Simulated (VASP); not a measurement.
# XPS shifts in VRe4, part 2 of 5

Which atoms of VRe4 bind their core electrons more tightly, and does the hole change the order?

VASP 6.6.1, plane waves and PAW; the level of theory is named at each step.

So far: Set-up; Relaxation.

## (2) Relaxation (continued)

Level of this step: PBEsol, spin-polarised from a ferromagnetic start; plane waves and PAW (Re, V_sv) (VASP).

From OUTCAR (step 2):

```text
ion  position               nearest neighbor table
   1  0.000  0.000  0.650-   5 2.59   6 2.59   7 2.59   8 2.59   2 2.99   3 2.99   3 2.99   2 2.99
                            17 2.99
   2  0.500  0.000  0.650-   5 2.59   6 2.59   7 2.59   8 2.59   1 2.99   4 2.99   4 2.99   1 2.99
                            18 2.99
   3  0.000  0.500  0.650-   5 2.59   6 2.59   7 2.59   8 2.59   1 2.99   4 2.99   1 2.99   4 2.99
                            19 2.99
   4  0.500  0.500  0.650-   5 2.59   6 2.59   7 2.59   8 2.59   2 2.99   3 2.99   2 2.99   3 2.99
                            20 2.99
   5  0.250  0.250  0.575-   1 2.59   2 2.59   3 2.59   4 2.59  17 2.59  18 2.59  19 2.59  20 2.59
                             6 2.99   7 2.99   7 2.99   6 2.99   9 2.99
   6  0.750  0.250  0.575-   1 2.59   2 2.59   3 2.59   4 2.59  17 2.59  18 2.59  19 2.59  20 2.59
                             5 2.99   8 2.99   8 2.99   5 2.99  10 2.99
   7  0.250  0.750  0.575-   1 2.59   2 2.59   3 2.59   4 2.59  17 2.59  18 2.59  19 2.59  20 2.59
                             5 2.99   8 2.99   5 2.99   8 2.99  11 2.99
   8  0.750  0.750  0.575-   1 2.59   2 2.59   3 2.59   4 2.59  17 2.59  18 2.59  19 2.59  20 2.59
                             6 2.99   7 2.99   6 2.99   7 2.99  12 2.99
   9  0.250  0.250  0.425-  13 2.59  14 2.59  15 2.59  16 2.59  17 2.59  18 2.59  19 2.59  20 2.59
                            10 2.99  11 2.99  11 2.99  10 2.99   5 2.99
  10  0.750  0.250  0.425-  13 2.59  14 2.59  15 2.59  16 2.59  17 2.59  18 2.59  19 2.59  20 2.59
                             9 2.99  12 2.99  12 2.99   9 2.99   6 2.99
  11  0.250  0.750  0.425-  13 2.59  14 2.59  15 2.59  16 2.59  17 2.59  18 2.59  19 2.59  20 2.59
                             9 2.99  12 2.99   9 2.99  12 2.99   7 2.99
  12  0.750  0.750  0.425-  13 2.59  14 2.59  15 2.59  16 2.59  17 2.59  18 2.59  19 2.59  20 2.59
                            10 2.99  11 2.99  10 2.99  11 2.99   8 2.99
  13  0.000  0.000  0.350-   9 2.59  10 2.59  11 2.59  12 2.59  14 2.99  15 2.99  15 2.99  14 2.99
                            17 2.99
  14  0.500  0.000  0.350-   9 2.59  10 2.59  11 2.59  12 2.59  13 2.99  16 2.99  16 2.99  13 2.99
                            18 2.99
  15  0.000  0.500  0.350-   9 2.59  10 2.59  11 2.59  12 2.59  13 2.99  16 2.99  13 2.99  16 2.99
                            19 2.99
  16  0.500  0.500  0.350-   9 2.59  10 2.59  11 2.59  12 2.59  14 2.99  15 2.99  14 2.99  15 2.99
                            20 2.99
  17  0.000  0.000  0.500-   5 2.59   6 2.59   7 2.59   8 2.59   9 2.59  10 2.59  11 2.59  12 2.59
                             1 2.99  13 2.99
  18  0.500  0.000  0.500-   5 2.59   6 2.59   7 2.59   8 2.59   9 2.59  10 2.59  11 2.59  12 2.59
                             2 2.99  14 2.99
  19  0.000  0.500  0.500-   5 2.59   6 2.59   7 2.59   8 2.59   9 2.59  10 2.59  11 2.59  12 2.59
                             3 2.99  15 2.99
  20  0.500  0.500  0.500-   5 2.59   6 2.59   7 2.59   8 2.59   9 2.59  10 2.59  11 2.59  12 2.59
                             4 2.99  16 2.99

  LATTYP: Found a simple tetragonal cell.
 ALAT       =     5.9800000000
 C/A-ratio  =     3.3411371237

 Subroutine GETGRP returns: Found 16 space group operations
 (whereof 16 operations were pure point group operations)

The static configuration has the point symmetry D_4h.

 Found      3 irreducible k-points:

   k-points           NKPTS =      3   k-points in BZ     NKDIM =      3   number of bands    NBANDS=    126

   dimension x,y,z NGX =    28 NGY =   28 NGZ =   90
   dimension x,y,z NGXF=    56 NGYF=   56 NGZF=  180

   ENCUT  =  330.0 eV  24.25 Ry    4.92 a.u.   8.86  8.86 29.59*2*pi/ulx,y,z

   NELECT =     164.0000    total number of electrons

 k-points in reciprocal lattice and weights: Automatic mesh
   0.00000000  0.00000000  0.00000000       0.111
   0.33333333  0.00000000  0.00000000       0.444
   0.33333333  0.33333333  0.00000000       0.444

 average (electrostatic) potential at core
       1 -46.2426       2 -46.2426       3 -46.2426       4 -46.2426       5 -46.6961
       6 -46.6961       7 -46.6961       8 -46.6961       9 -46.6961      10 -46.6961
      11 -46.6961      12 -46.6961      13 -46.2426      14 -46.2426      15 -46.2426
      16 -46.2426      17 -79.8688      18 -79.8688      19 -79.8688      20 -79.8688

 E-fermi :   0.6319

 spin component 1
 k-point     1 :       0.0000    0.0000    0.0000
  band No.  band energies     occupation
    ...
     76       0.2053      1.00000
     77       0.2442      1.00000
     78       0.2442      1.00000
     79       0.2954      1.00000
     80       0.2954      1.00000
     81       0.7473      0.05144
     82       0.7473      0.05144
     83       1.3253      0.00000
     84       1.3253      0.00000
     85       1.4346      0.00000
    ...

 k-point     2 :       0.3333    0.0000    0.0000
  band No.  band energies     occupation
    ...
     76       0.3873      0.99973
     77       0.4447      0.99596
     78       0.4797      0.98434
     79       0.5007      0.96826
     80       0.5518      0.87144
     81       0.6327      0.49548
     82       0.6880      0.21399
     83       0.8239      0.00331
     84       0.9989      0.00000
     85       1.0436      0.00000
    ...

 k-point     3 :       0.3333    0.3333    0.0000
  band No.  band energies     occupation
    ...
     81       0.4129      0.99902
     82       0.4129      0.99902
     83       0.4201      0.99863
     84       0.5202      0.94289
     85       1.1415      0.00000
     86       1.1745      0.00000
     87       1.2714      0.00000
     88       1.2714      0.00000
     89       1.4472      0.00000
     90       1.5426      0.00000
    ...

 spin component 2
 k-point     1 :       0.0000    0.0000    0.0000
  band No.  band energies     occupation
    ...
     76       0.2053      1.00000
     77       0.2439      1.00000
     78       0.2439      1.00000
     79       0.2950      1.00000
     80       0.2950      1.00000
     81       0.7472      0.05155
     82       0.7472      0.05155
     83       1.3251      0.00000
     84       1.3254      0.00000
     85       1.4345      0.00000
    ...

 k-point     2 :       0.3333    0.0000    0.0000
  band No.  band energies     occupation
    ...
     76       0.3872      0.99973
     77       0.4445      0.99598
     78       0.4796      0.98439
     79       0.5006      0.96839
     80       0.5517      0.87171
     81       0.6323      0.49774
     82       0.6876      0.21533
     83       0.8238      0.00333
     84       0.9988      0.00000
     85       1.0434      0.00000
    ...

 k-point     3 :       0.3333    0.3333    0.0000
  band No.  band energies     occupation
    ...
     80       0.2597      1.00000
     81       0.4127      0.99903
     82       0.4127      0.99903
     83       0.4198      0.99865
     84       0.5201      0.94310
     85       1.1413      0.00000
     86       1.1746      0.00000
     87       1.2713      0.00000
     88       1.2715      0.00000
     89       1.4470      0.00000
    ...

  energy-cutoff  :      330.00
  volume of cell :      714.49
      direct lattice vectors                 reciprocal lattice vectors
     5.980000000  0.000000000  0.000000000     0.167224080  0.000000000  0.000000000
     0.000000000  5.980000000  0.000000000     0.000000000  0.167224080  0.000000000
     0.000000000  0.000000000 19.980000000     0.000000000  0.000000000  0.050050050

 POSITION                                       TOTAL-FORCE (eV/Angst)
 -----------------------------------------------------------------------------------
      0.00000      0.00000     12.95031        -0.000000     -0.000000      0.034089
      2.99000      0.00000     12.95031        -0.000000     -0.000000      0.034089
      0.00000      2.99000     12.95031        -0.000000      0.000000      0.034089
      2.99000      2.99000     12.95031        -0.000000     -0.000000      0.034089
      1.49500      1.49500     11.52708        -0.000000      0.000000      0.024232
      4.48500      1.49500     11.52708         0.000000      0.000000      0.024232
      1.49500      4.48500     11.52708         0.000000      0.000000      0.024232
      4.48500      4.48500     11.52708         0.000000      0.000000      0.024232
      1.49500      1.49500      8.45292        -0.000000      0.000000     -0.024232
      4.48500      1.49500      8.45292         0.000000      0.000000     -0.024232
      1.49500      4.48500      8.45292         0.000000     -0.000000     -0.024232
      4.48500      4.48500      8.45292        -0.000000     -0.000000     -0.024232
      0.00000      0.00000      7.02969         0.000000     -0.000000     -0.034089
      2.99000      0.00000      7.02969         0.000000     -0.000000     -0.034089
      0.00000      2.99000      7.02969         0.000000     -0.000000     -0.034089
      2.99000      2.99000      7.02969         0.000000     -0.000000     -0.034089
      0.00000      0.00000      9.99000         0.000000     -0.000000      0.000000
      2.99000      0.00000      9.99000        -0.000000      0.000000      0.000000
      0.00000      2.99000      9.99000         0.000000      0.000000      0.000000
      2.99000      2.99000      9.99000         0.000000      0.000000      0.000000
 -----------------------------------------------------------------------------------
    total drift:                                0.000000      0.000000      0.000000

  FREE ENERGIE OF THE ION-ELECTRON SYSTEM (eV)
  ---------------------------------------------------
  free  energy   TOTEN  =      -237.0316632618 eV

  energy  without entropy=     -236.9554687031  energy(sigma->0) =     -236.99356598

 reached required accuracy - stopping structural energy minimisation

 total charge
# of ion       s       p       d       tot
------------------------------------------
    1        0.623   0.464   4.888   5.975
    2        0.623   0.464   4.888   5.975
    3        0.623   0.464   4.888   5.975
    4        0.623   0.464   4.888   5.975
    5        0.668   0.712   4.946   6.327
    6        0.668   0.712   4.946   6.327
    7        0.668   0.712   4.946   6.327
    8        0.668   0.712   4.946   6.327
    9        0.668   0.712   4.946   6.327
   10        0.668   0.712   4.946   6.327
   11        0.668   0.712   4.946   6.327
   12        0.668   0.712   4.946   6.327
   13        0.623   0.464   4.888   5.975
   14        0.623   0.464   4.888   5.975
   15        0.623   0.464   4.888   5.975
   16        0.623   0.464   4.888   5.975
   17        2.329   6.291   3.130  11.750
   18        2.329   6.291   3.130  11.750
   19        2.329   6.291   3.130  11.750
   20        2.329   6.291   3.130  11.750
--------------------------------------------------
tot         19.648  34.573  91.195 145.415

 magnetization (x)
# of ion       s       p       d       tot
------------------------------------------
    1       -0.000  -0.000  -0.000  -0.000
    2       -0.000  -0.000  -0.000  -0.000
    3       -0.000  -0.000  -0.000  -0.000
    4       -0.000  -0.000  -0.000  -0.000
    5       -0.000  -0.000   0.000   0.000
    6       -0.000  -0.000   0.000   0.000
    7       -0.000  -0.000   0.000   0.000
    8       -0.000  -0.000   0.000   0.000
    9       -0.000  -0.000   0.000   0.000
   10       -0.000  -0.000   0.000   0.000
   11       -0.000  -0.000   0.000   0.000
   12       -0.000  -0.000   0.000   0.000
   13       -0.000  -0.000  -0.000  -0.000
   14       -0.000  -0.000  -0.000  -0.000
   15       -0.000  -0.000  -0.000  -0.000
   16       -0.000  -0.000  -0.000  -0.000
   17       -0.000  -0.000  -0.000  -0.000
   18       -0.000  -0.000  -0.000  -0.000
   19       -0.000  -0.000  -0.000  -0.000
   20       -0.000  -0.000  -0.000  -0.000
--------------------------------------------------
tot         -0.000  -0.000  -0.002  -0.002
```

The moments of the start collapse, so the state is non-magnetic; other starts or orders were not tried. The PAW data sets were made with PBE, which is usual practice but a small mismatch for other functionals. The data set Re keeps the semicore shell frozen, which is cheaper and a little less accurate. The run keeps the 16 symmetry operations of its start, so it cannot find a distortion of lower symmetry.

Step by step:

```csv
step,energy less that of the first step (eV),largest force (eV/Å)
1,0.0000,0.8502
2,-0.2548,0.0512
3,-0.2552,0.0341
```

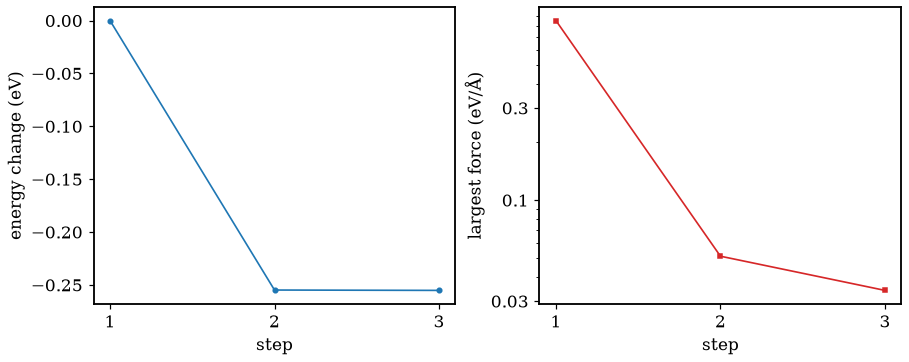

Energy and largest force along the relaxation.

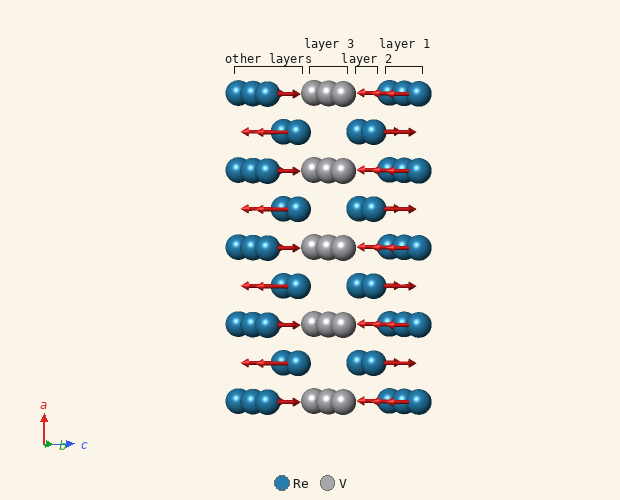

Displacements in the relaxation, exaggerated; the longest in the cell stands for 0.04 Å. 2×1×1 cells are drawn. Some periodic images of atoms are drawn too.

The atoms that moved most (Å):

```csv
atom,dx,dy,dz,length
Re8,0.000,0.000,0.042,0.042
Re7,0.000,0.000,0.042,0.042
Re6,0.000,0.000,0.042,0.042
Re5,0.000,0.000,0.042,0.042
Re12,0.000,0.000,-0.042,0.042
Re11,0.000,0.000,-0.042,0.042
Re10,0.000,0.000,-0.042,0.042
Re9,0.000,0.000,-0.042,0.042
```

Final coordinates:

```cif
data_structure
_symmetry_space_group_name_H-M 'P 1'
_symmetry_Int_Tables_number 1
_cell_length_a 5.9800
_cell_length_b 5.9800
_cell_length_c 19.9800
_cell_angle_alpha 90.000
_cell_angle_beta 90.000
_cell_angle_gamma 90.000
_cell_volume 714.49
loop_
_atom_site_label
_atom_site_type_symbol
_atom_site_fract_x
_atom_site_fract_y
_atom_site_fract_z
_atom_site_occupancy
Re1 Re 0.00000 0.00000 0.64816 1
Re2 Re 0.50000 0.00000 0.64816 1
Re3 Re 0.00000 0.50000 0.64816 1
Re4 Re 0.50000 0.50000 0.64816 1
Re5 Re 0.25000 0.25000 0.57693 1
Re6 Re 0.75000 0.25000 0.57693 1
Re7 Re 0.25000 0.75000 0.57693 1
Re8 Re 0.75000 0.75000 0.57693 1
Re9 Re 0.25000 0.25000 0.42307 1
Re10 Re 0.75000 0.25000 0.42307 1
Re11 Re 0.25000 0.75000 0.42307 1
Re12 Re 0.75000 0.75000 0.42307 1
Re13 Re 0.00000 0.00000 0.35184 1
Re14 Re 0.50000 0.00000 0.35184 1
Re15 Re 0.00000 0.50000 0.35184 1
Re16 Re 0.50000 0.50000 0.35184 1
V17 V 0.00000 0.00000 0.50000 1
V18 V 0.50000 0.00000 0.50000 1
V19 V 0.00000 0.50000 0.50000 1
V20 V 0.50000 0.50000 0.50000 1
```

This step gave:

| Property | Result |
| --- | --- |
| free energy (TOTEN) | -237.0317 eV |
| energy at zero smearing | -236.9936 eV |
| Fermi energy | 0.6319 eV |
| moment of the cell, from the last line of the log | 0 μB |

The spin moment in the PAW sphere vanishes on all atoms.

The forces on the free atoms are under 0.05 eV/Å.

Measured cost of this study's runs, whether or not they are used above (VASP, PBEsol, spin-polarised, VRe4, 20 atoms, cutoff 330 eV), all on 8 MPI ranks of AMD EPYC 7R43 (Zen 3), shared host:

| run | k-mesh | runs | wall time |
| --- | --- | --- | --- |
| relaxation of atoms | 3×3×1 | 1 | 2.1 min |
| SCF | 4×4×1 | 1 | 2.3 min |
| SCF, with a core hole | 4×4×1 | 3 | 2.1 to 2.5 min each |

(Part 2 of 5 ends here.)

[Lines on the potential files, build, host, timing and source positions are cut from VASP's logs without a mark.]

[Logs are printed without paths, hosts, clocks, repeated set-up lines and the standing remarks that a program may print on its own settings, such as how far it seeks lower states.]

[Hosts, paths, dates, database ids (printed as entryN), source tags and the programs' standing remarks are cut or masked in the printed files.]
